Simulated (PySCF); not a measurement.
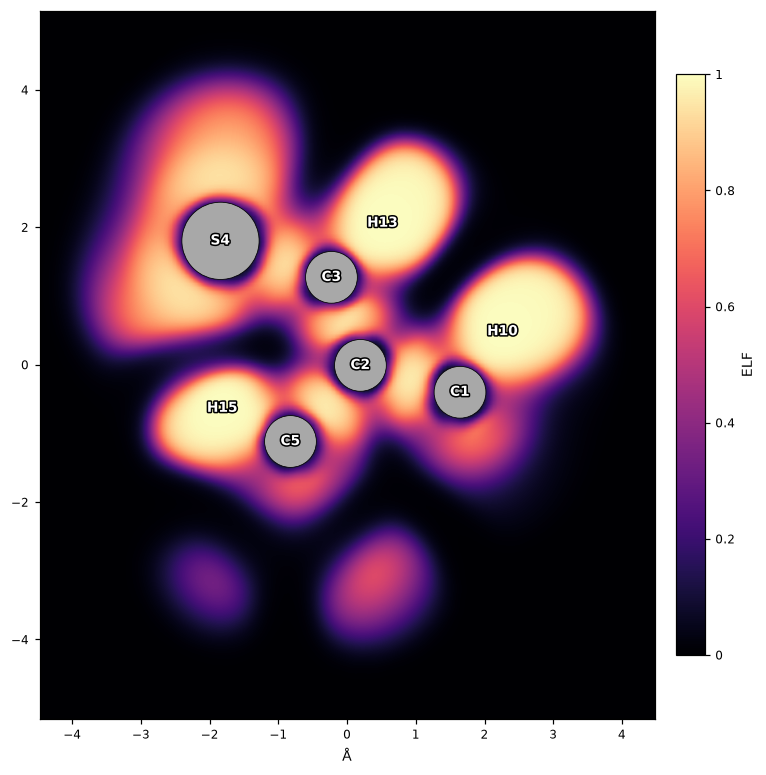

Figure 1: C₅H₆F₃S (SMILES C/C(=C/[S-])CC(F)(F)F) (charge −1). Electron localisation function on the plane of atoms C2, C3 and H13. Grey discs cover the atomic cores.

Geometry: GFN2-xTB.

The calculation used PBE0/def2-SVPD, SCF density, gas phase (PySCF 2.14.0).

Input

```
{"job": {"kind": "uv", "xc": "PBE0", "basis": "def2-SVPD", "nstates": 6, "ntriplets": 2}, "charge": -1, "multiplicity": 1}
C     -1.462278    -0.821173     0.090055
C     -0.591964     0.356032    -0.242817
C     -1.052878     1.622131    -0.312722
S     -0.149367     3.003746    -0.718989
C      0.856457     0.084074    -0.547065
C      1.600095    -0.595538     0.573594
F      1.397242    -0.075667     1.791291
F      2.948426    -0.571567     0.390374
F      1.312586    -1.917589     0.694233
H     -2.503881    -0.511269     0.160426
H     -1.382751    -1.597064    -0.678257
H     -1.180100    -1.276343     1.044529
H     -2.108179     1.796965    -0.106234
H      0.989865    -0.549869    -1.433544
H      1.322313     1.061120    -0.726784
```

Launched as:

```sh
OMP_NUM_THREADS=1 python probes_run.py task.json out
```

Question: Describe what can be read from this map.

Answer: Atoms in the plane: C, S and H. C–C (1.35 Å): the ELF peaks at about 0.95 between the atoms: localised, covalent bonding. C–S (1.70 Å): the ELF peaks at about 0.90 between the atoms, as expected for a covalent bond. C–H (1.09 Å): the ELF climbs to about 1 towards the hydrogen, as it does in any bond to H; a covalent bond by its length. C–C (1.50 Å): the ELF peaks at about 0.95 between the atoms: localised, covalent bonding. The ELF also peaks beside S4, away from the bonds: lone-pair regions.

Run time: the TDDFT PBE0/def2-SVPD run behind this (15 atoms in its input) needed 1.7 min of wall time on one thread of Arm Neoverse N1, with a peak memory of 0.97 GiB. The host was shared, so the time is rough.
